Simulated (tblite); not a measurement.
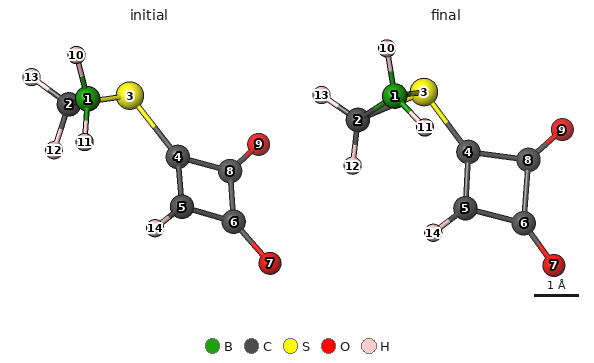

The structure of C$_{5}$H$_{5}$BO$_{2}$S before (left) and after (right) a relaxation, at one scale.

The picture is a ball-and-stick view, seen from a free direction.

The calculation used GFN2-xTB geometry optimisation, gas phase (tblite). 

> Summarise the run.

The energy falls by 173.6 kJ/mol in 93 geometry steps. The atom that moves furthest after the best rigid fit is H11 (1.10 Å). Largest moves by element: H 1.10 Å, O 0.69 Å, S 0.41 Å, C 0.41 Å, B 0.35 Å. Some distances before and after: B1–S3 2.822 → 2.110 Å, C6–C8 1.376 → 1.548 Å, C4–C8 1.389 → 1.507 Å, C5–C6 1.384 → 1.473 Å. Among the angles between lasting bonds that change: B1–C2–S3 112.0° → 76.3°, B1–C2–H12 106.2° → 123.8°, B1–C2–H13 113.3° → 120.2°. The run took 0.66 s on 1 thread of Arm Neoverse V1, on a shared host.
